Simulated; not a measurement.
# Cu: single-point calculation

Cu (Fm-3m, 3 atoms in the cell), computed with DFT PBE, scalar-relativistic, plane waves, PAW, no spin polarisation.

The structure was made by a generator, so it may or may not be a known phase.

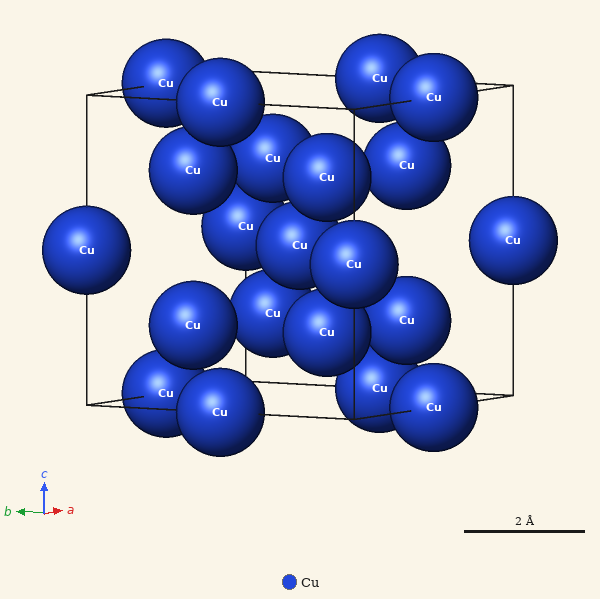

**Figure 1.** The input geometry (spheres-only view of the cell 4 times as large as that of the calculation, set on its symmetry axes, seen at an oblique angle).

Key numbers

- outcome: converged
- space group (tolerance 0.01 Å): Fm-3m (225)
- electrons treated: 57
- free energy: −19873.6828 eV
- Fermi energy: 16.930 eV
- gap on the k-point mesh: none (metallic)
- pressure: 33.10 GPa
- largest force (length of the vector): under 0.001 eV/Å
- hardware: 1 thread of Arm Neoverse V2, 24 GiB of memory available, shared host
- wall time: 1.6 s
- peak memory: 0.28 GiB

Notes

The cell is under a pressure of 33 GPa at this level, so it is not at its equilibrium volume.

Input
```yaml
crystal:
  lattice:
    - [0.0, 2.60166032, 2.60166032]
    - [2.60166032, 0.0, 2.60166032]
    - [2.60166032, 2.60166032, 0.0]
  atoms:
    - { symbol: Cu, position: [0.25, 0.25, 0.25] }
    - { symbol: Cu, position: [0.75, 0.75, 0.75] }
    - { symbol: Cu, position: [0.5, 0.5, 0.5] }
basis:
  ecutwfc: 420
kpoints:
  mp_grid: { grid: [6, 6, 6] }
hamiltonian:
  xc: pbe
scf:
  occupations: { method: gaussian, width: 0.1 }
  lower_state_search: "off"
output:
  forces: true
  stress: true
  eigenvalues: true
```

Launch command:
```bash
dft run input.yaml --threads 1 --pin off --max-ram 2048MiB --backend cpu --events-out ev --progress --plain --runs-dir out
```

Output
```
Engine: dft, aarch64-unknown-linux-gnu
Pseudopotentials: kind: paw
Pseudopotential: Cu, paw, valence charge 19, recommended cutoff 420 eV (normal), Cu.paw
Functional definition: PBE
  parameter kappa = 0.804
  parameter beta = 0.06672455060314922
  exchange = pbe_x(kappa = kappa, mu = beta*pi^2/3)
  correlation = pbe_c(beta = beta)
Crystal: 3 atoms, lattice volume = 35.219 Å³
Basis set: ecut = 420 eV, 701 PW (Γ), exchange–correlation on 50×50×50 points (8 copies of the dense FFT grid, shifted against one another)
Bands: 35, of which v1, the nominal top of the filled ones, is band 29 counted from 1 (28 counted from 0)
Symmetry: 48 space group operations
Space group: Fm-3m (ITA 225), of the structure as read, at distance tolerance 3.3e-5 Å
k-points: 16 of 216
Non-local potential: Cu, projectors of the file, l = 0: 3, l = 1: 2, l = 2: 3, l = 3: 1
PAW form: soft (Blöchl's): semilocal exchange-correlation on the pseudo side does not see the compensation charge
PAW one-centre angular grid: Cu, 590 points (default); XC on 64 Gauss nodes
Initial density: superposition of atomic densities (neutral atoms: chi_scale 0, normalization atom), corrected by the library's trained network
Initial wavefunctions: pseudopotential atomic-orbital guess
Functional: x = pbe(κ = 0.804, μ = 0.2195149727645171), c = pbe(β = 0.06672455060314922)
SCF iter   1: F=—  HF=-19873.683049 eV  |F-HF|=—  |Δ(HF+E_count)|=         —  Δρ=5.56e-3  dr2=7.49e-3  ethr=1.77e-3  ⟨swp⟩=5.4  Hψ=1862  notcnv=0  defer=2
preconditioner: auto → LDOS  [metal: Δε(μ)=0.045 eV  Ē_g=11.455 eV  σ=0.100 eV  W_gap=0.24  n_scr=14 (ndim 8)  ℏωp=35.9 eV  f_vac=0.036  D(μ)=2.38/eV (n_scr^D=26)  β→1.0]
SCF iter   2: F=—  HF=-19873.684230 eV  |F-HF|=—  |Δ(HF+E_count)|=   1.18e-3  Δρ=5.34e-3  dr2=5.06e-3  ethr=1.31e-5  ⟨swp⟩=2.0  Hψ=1119  notcnv=0  defer=2
SCF iter   3: F=—  HF=-19873.682849 eV  |F-HF|=—  |Δ(HF+E_count)|=   1.38e-3  Δρ=1.24e-3  dr2=4.61e-4  ethr=8.88e-6  ⟨swp⟩=2.0  Hψ=786  notcnv=0  defer=2
SCF iter   4: F=—  HF=-19873.682836 eV  |F-HF|=—  |Δ(HF+E_count)|=   1.35e-5  Δρ=1.16e-3  dr2=4.17e-4  ethr=8.09e-7  ⟨swp⟩=2.3  Hψ=817  notcnv=0  defer=2
SCF iter   5: F=—  HF=-19873.682777 eV  |F-HF|=—  |Δ(HF+E_count)|=   5.89e-5  Δρ=3.00e-4  dr2=2.92e-5  ethr=7.31e-7  ⟨swp⟩=2.0  Hψ=576  notcnv=0  defer=2
SCF iter   6: F=—  HF=-19873.682780 eV  |F-HF|=—  |Δ(HF+E_count)|=   3.19e-6  Δρ=4.73e-5  dr2=3.93e-7  ethr=5.12e-8  ⟨swp⟩=2.0  Hψ=767  notcnv=0  defer=2
SCF iter   7: F=-19873.682780 eV  HF=-19873.682780 eV  |F-HF|=8.75e-8  |Δ(HF+E_count)|=   2.42e-9  Δρ=1.99e-5  dr2=9.46e-8  ethr=1.75e-10  ⟨swp⟩=7.3  Hψ=2433  notcnv=0
SCF 1 converged in 7 iterations: F = -19873.682780 eV  dr2 = 9.46e-8
  greatest PAW one-centre occupation: 1.000 electrons in one spin orbital (limit 2), on the Cu atom at site 1 (counted from 0), in its partial waves of l = 0
```

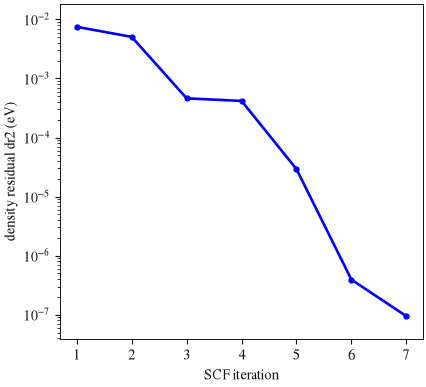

**Figure 2.** Convergence of the self-consistent field: density residual dr2 against the SCF iteration. The residual falls at every step.

```
SCF converged after 7 iterations
Free energy (F): -19873.682780 eV
Harris-Foulkes:  -19873.682780 eV  (|F-HF|=8.75e-8)
Internal energy: -19873.670701 eV  (E = F + TS)
E sigma→0 (E₀):  -19873.676740 eV
Entropy (-TS):   -0.012079 eV (-4.026 meV/atom)
Fermi energy:    16.929724 eV
--- Per-component energies (eV) ---
  E_band       = -1088.415371
  E_kinetic    = 906.570353
  E_local      = -12796.470458  (includes V_loc(G=0)·N_el)
  E_nonlocal   = 1168.264564
  E_hartree    = 5666.866815
  E_xc         = -271.480280
  E_vxc        = -350.536274  (∫ρ·V_xc dr)
  E_paw        = -4985.810839  (= ΣΔE_a)
  E_vpaw       = -1349.983551  (= ΣTr[D̂ρ^β])
  E_aug_tail   = 0.000733  (compensation charges beyond the density's cutoff)
  E_ewald      = -9561.611588
  E_smearing   = -0.012079  (= −TS)
  E_closure    = -0.000000  (closes the sum)
  Σ components = -19873.682780   (vs F -19873.682780, Δ=0.00e0)
--- Forces (eV/Å), atoms counted from 1 ---
  atom   1  Cu    -0.00000000     0.00000000     0.00000000
  atom   2  Cu    -0.00000000    -0.00000000     0.00000000
  atom   3  Cu     0.00000000    -0.00000000    -0.00000000
  max |Σ_I F_I| component: 6.48e-17 eV/Å
--- Stress (GPa, compression-positive) ---
       33.096977       0.000000       0.000000
        0.000000      33.096977      -0.000000
        0.000000       0.000000      33.096977
  P = ⅓ Tr σ = 33.0970 GPa (330.970 kbar)
--- Band table (eV; the first three rows and the last of 16) ---
  k-point 0: bands = ["-96.0869", "-95.8809", "-95.8769", "-53.4917", "-53.4917", "-53.4917", "-53.2798", "-53.2798", "-53.2798", "-53.2119", "-53.2119", "-53.2119", "7.4169", "11.8987", "11.8987", "12.7725", "12.7725", "12.7725", "12.7913", "12.7913", "12.7913", "14.8698", "14.8698", "15.0266", "15.0266", "15.0266", "15.1283", "15.1283", "24.9453", "24.9453", "24.9453", "26.6656", "26.6656", "26.6656", "28.4604"]
  k-point 1: bands = ["-96.0856", "-95.8814", "-95.8775", "-53.4950", "-53.4950", "-53.4921", "-53.2751", "-53.2751", "-53.2687", "-53.2231", "-53.2133", "-53.2133", "7.8950", "12.0169", "12.0169", "12.5011", "12.6502", "12.6502", "12.9953", "12.9953", "13.0674", "14.7388", "14.7410", "14.7410", "14.8760", "14.8760", "15.2178", "15.2178", "21.3026", "24.0926", "24.0926", "27.0626", "27.3443", "27.3443", "28.4449"]
  k-point 2: bands = ["-96.0831", "-95.8821", "-95.8792", "-53.5014", "-53.5014", "-53.4901", "-53.2656", "-53.2656", "-53.2517", "-53.2434", "-53.2165", "-53.2165", "9.2306", "12.3023", "12.3023", "12.4191", "12.5818", "12.5818", "12.8672", "13.2682", "13.2682", "14.2919", "14.2919", "14.2975", "14.8388", "14.8388", "15.2299", "15.2299", "17.6326", "23.3439", "23.3439", "26.2919", "26.2919", "26.8403", "27.6703"]
  k-point 15: bands = ["-96.0801", "-95.8831", "-95.8813", "-53.5205", "-53.5064", "-53.4781", "-53.2870", "-53.2367", "-53.2349", "-53.2343", "-53.2286", "-53.2274", "11.6650", "11.6711", "11.7926", "12.1215", "12.6744", "12.8513", "13.3961", "13.5303", "13.7246", "14.2362", "14.3207", "14.4690", "14.8918", "15.1913", "15.5039", "16.0868", "16.7304", "17.0910", "17.2859", "25.6765", "26.5353", "30.7187", "31.3937"]
```

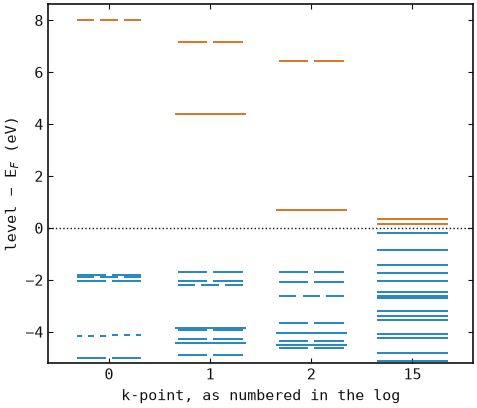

**Figure 3.** Kohn–Sham levels near the Fermi level (dotted) at the few k-points that the log prints; levels within 0.02 eV of each other stand side by side. The system is metallic on the full mesh.
